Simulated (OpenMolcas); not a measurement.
# doublet [N2]+ at 6 levels

Wanted: a comparison of 6 runs (U-r2SCAN/def2-TZVPPD, U-revPBE/def2-TZVPPD, UBHLYP/def2-TZVPPD, UM06-2X/def2-TZVPPD, UPBE/def2-TZVPPD, ROCCSD(T)/def2-TZVPPD) of doublet [N2]+. 

The calculation is run with OpenMolcas 26.06.

**1. Starting point**

The species is [N2]+ (2 atoms), meant as a doublet with charge +1. SMILES of the parent species: `N#N`. Geometry: relaxed at PBE0-D4/def2-TZVP. That shape belongs to the parent species and isn't relaxed for this state.

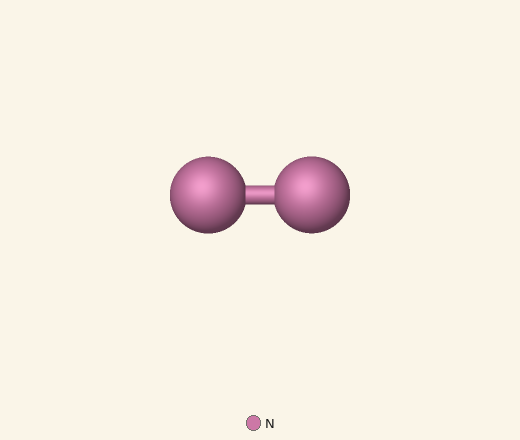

The structure, seen from a chosen angle (nitrogen pink).

**2. The energy at U-r2SCAN/def2-TZVPPD (run 1)**

The input, run.input:

```
&GATEWAY
  BasLib = $CurrDir
  Coord
  2
  bohr
  N      0.87966751    -0.28402584     0.45315632
  N     -0.87966751     0.28402584    -0.45315632
  Basis = def2-TZVPPD
  Group = NoSym

&SEWARD
  GridInput
  Grid=UltraFine
  End of Grid

&SCF
  UHF
  Charge = 1
  Spin = 2
  KSDFT = 2
  1.0 MGGA_X_R2SCAN
  1.0 MGGA_C_R2SCAN
  Thresholds = 1e-10 1e-07 1e-07 1e-05
  PrOrbitals = 1
```

The basis set def2-TZVPPD is read from a file made from the Basis Set Exchange's data (not shown).

On the command line:

```
$ export MOLCAS_MEM=1860
$ pymolcas run.input > run.log
```

Output:

```text
--- Start Module: gateway ---
[...]
--- Stop Module: gateway /rc=_RC_ALL_IS_WELL_ ---
--- Start Module: seward ---
[...]
      Basis functions           74
--- Stop Module: seward /rc=_RC_ALL_IS_WELL_ ---
[...]
--- Start Module: scf ---
[...]
       Convergence after  15 Iterations
[...]
::    Total KS-DFT energy                            -108.9395637026
[...]
      Total spin, S                                     0.5022290417
[...]
      Total electronic charge=   13.000000
      Total            charge=    1.000000
[...]
      Dipole Moment (debye):
      Origin of the operator (angstrom)=    0.0000   -0.0000    0.0000
                   X=  2.1656E-10               Y= -7.0466E-11               Z=  1.1013E-10           Total=  2.5297E-10
      Center of Charge (angstrom)
[...]
--- Stop Module: scf /rc=_RC_ALL_IS_WELL_ ---
[...]
```

Wall time 18 s (1 thread of Arm Neoverse V2, shared host); peak memory 0.43 GiB.

**3. A single-point energy at U-revPBE/def2-TZVPPD (run 2)**

The input, geom.xyz:

```xyz
2

N      0.465500    -0.150300     0.239800
N     -0.465500     0.150300    -0.239800
```

The input, run.inp:

```
&GATEWAY
 BasLib = $CurrDir
 Coord = geom.xyz
 Basis = def2-TZVPPD
 Group = NoSym

&SEWARD
 GridInput
 Grid=UltraFine
 End of Grid

&SCF
 UHF
 Charge = 1
 Spin = 2
 KSDFT = revPBE
 Thresholds = 1e-10 1e-07 1e-07 1e-05
 PrOrbitals = 1 1
```

The basis set def2-TZVPPD is read from a file made from the Basis Set Exchange's data (not shown).

On the command line:

```
$ export MOLCAS_MEM=1860
$ pymolcas run.inp > run.log
```

Output:

```text
--- Start Module: gateway ---
[...]
--- Stop Module: gateway /rc=_RC_ALL_IS_WELL_ ---
--- Start Module: seward ---
[...]
      Basis functions           74
--- Stop Module: seward /rc=_RC_ALL_IS_WELL_ ---
[...]
--- Start Module: scf ---
[...]
       Convergence after  15 Iterations
[...]
::    Total KS-DFT energy                            -108.9849701002
[...]
      Total spin, S                                     0.5012174652
[...]
      Total electronic charge=   13.000000
      Total            charge=    1.000000
[...]
      Dipole Moment (debye):
      Origin of the operator (angstrom)=   -0.0000    0.0000    0.0000
                   X= -8.5555E-11               Y=  2.7662E-11               Z= -4.3353E-11           Total=  9.9821E-11
      Center of Charge (angstrom)
[...]
--- Stop Module: scf /rc=_RC_ALL_IS_WELL_ ---
[...]
```

Run time: 12 s. Hardware: 1 thread of Arm Neoverse V2, shared host; peak memory 0.43 GiB.

Runs 3 to 5 aren't shown in full; the table further down has their settings and results.

**4. The energy at ROCCSD(T)/def2-TZVPPD (run 6)**

The input, run.input:

```
* N2 CCSD(T)
&GATEWAY
BasLib
$CurrDir
Coord
2
angstrom
N        0.465500      -0.150300       0.239800
N       -0.465500       0.150300      -0.239800
Basis
def2-TZVPPD
Group
NoSym
&SEWARD
&SCF
UHF
Charge
1
Spin
2
Thresholds
1e-10 1e-07 1e-07 1e-05
PrOrbitals
1
&RASSCF
FileOrb
$Project.UnaOrb
Spin
2
Nactel
1 0 0
Inactive
6
Ras2
1
OutOrbitals
Canonical
OrbListing
Nothing
&MOTRA
JobIph
Frozen
2
&CCSDT
CCT
Triples
3
Iterations
80
Accuracy
1e-08
Extrapolation
5 4
```

The basis set def2-TZVPPD is read from a file made from the Basis Set Exchange's data (not shown).

On the command line:

```
$ export MOLCAS_MEM=1860
$ pymolcas run.input > run.log
```

Output:

```text
--- Start Module: gateway ---
[...]
--- Stop Module: gateway /rc=_RC_ALL_IS_WELL_ ---
[...]
      Basis functions           74
[...]
       Convergence after  16 Iterations
[...]
::    Total SCF energy                               -108.4139509880
[...]
      Total spin, S                                     0.5083659045
[...]
      Number of active orbitals                  1
[...]
      Spin quantum number                      0.5
[...]
      Active orbitals                            1
[...]
      Number of CSFs                             1
[...]
      Number of root(s) required                 1
[...]
      Convergence after  7 iterations
[...]
      printout of CI-coefficients larger than  0.05 for root  1
      energy=    -108.403682
      conf/sym  1     Coeff  Weight
             1  u   1.00000 1.00000
      Natural orbitals and occupation numbers for root  1
      sym 1:   1.000000
      ************************************************************************************************************************
      *                                                    Final results                                                     *
[...]
::    RASSCF root number  1 Total energy:   -108.40368170
[...]
      Total electronic charge=   13.000000
      Total            charge=    1.000000
[...]
      Dipole Moment (debye):
      Origin of the operator (angstrom)=   -0.0000    0.0000    0.0000
                   X=  5.8090E-08               Y= -2.2951E-08               Z=  4.1710E-08           Total=  7.5106E-08
      Center of Charge (angstrom)
[...]
--- Start Module: motra ---
[...]
      *** WARNING: Default frozen orbitals is overwritten by user input.
      *** Default values:   2
[...]
--- Stop Module: motra /rc=_RC_ALL_IS_WELL_ ---
--- Start Module: ccsdt ---
[...]
      Convergence after                    17  Iterations
      Total energy (diff) :    -108.78484765       0.00000000
[...]
 METHOD                       : CCSD+T(CCSD)+<T3(1)WT1>+<T3(1)UT2> = CCSD(T)
[...]
       CCSD     =      -108.7848476507889
[...]
--- Stop Module: ccsdt /rc=_RC_ALL_IS_WELL_ ---
[...]
```

Wall time 11 s (1 thread of Arm Neoverse V2, shared host); peak memory 0.43 GiB.

**5. All runs side by side**

```
run                  level  integration grid  frozen core orbitals  energy (Eh)  HOMO energy (eV)  LUMO energy (eV)   ⟨S²⟩  wall time
  1   U-r2SCAN/def2-TZVPPD         UltraFine                     –  -108.939564            -22.97            -20.41  0.754       18 s
  2   U-revPBE/def2-TZVPPD         UltraFine                     –  -108.984970            -22.53            -20.53  0.752       12 s
  3     UBHLYP/def2-TZVPPD         UltraFine                     –  -108.921556            -25.73            -18.07  0.757       11 s
  4    UM06-2X/def2-TZVPPD         UltraFine                     –  -108.945452            -25.65            -18.43  0.753       16 s
  5       UPBE/def2-TZVPPD         UltraFine                     –  -108.886402            -22.59            -20.62  0.752       12 s
  6  ROCCSD(T)/def2-TZVPPD                 –                     2  -108.808386                 –                 –      –       11 s
```

**6. Summary of results**

```
             quantity          value
  run 6: total energy  -108.80839 Eh
run 6: (T) correction     -23.54 mEh
```

In words: Totals of different functionals can't be ranked against each other. All runs together took 80 s, the longest 18 s.
